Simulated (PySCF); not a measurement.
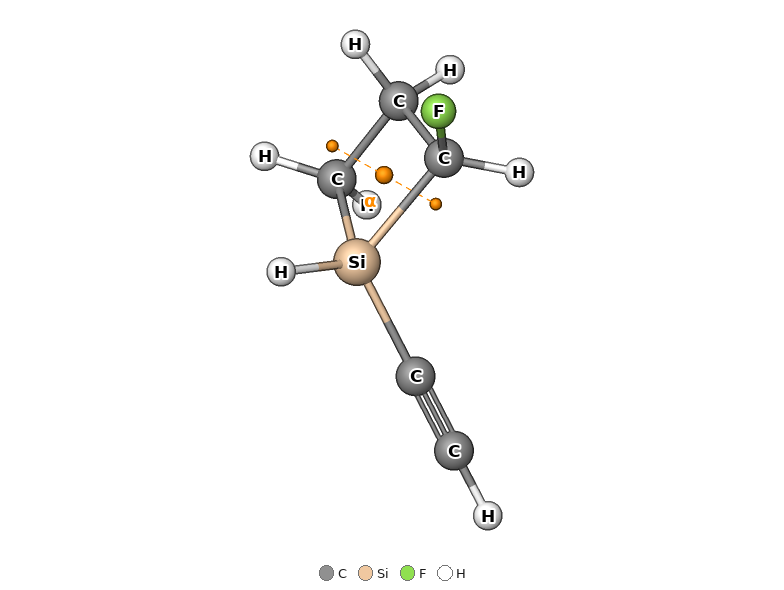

The small points mark where nucleus-independent chemical shifts (NICS) were computed: at the centre of each lettered ring and 1 Å above and below it. Computed geometry: GFN2-xTB optimisation. No frequency run is at hand to confirm it as a minimum. Level of theory: GIAO PBE0/pcSseg-1 NMR shielding, non-relativistic, gas phase (PySCF 2.14.0).

Give NICS(0), NICS(1) and the out-of-plane component NICS(1)zz for each ring (means of the two sides).

| ring | members | NICS(0) | NICS(1) | NICS(1)zz |
| --- | --- | --- | --- | --- |
| α | C3Si | 0.3 | −1.2 | 3.5 |

Values in ppm.

The geometry is semi-empirical. Around Si such bond lengths and angles can be off by a tenth of an ångström or more and by several degrees, and values that hang on the shape move with them.

The PBE0/pcSseg-1 NMR shielding run behind this (14 atoms in its input) took 27 s of wall time on one thread of Arm Neoverse V1, with a peak memory of 0.73 GiB. The host was shared, so the time is rough.
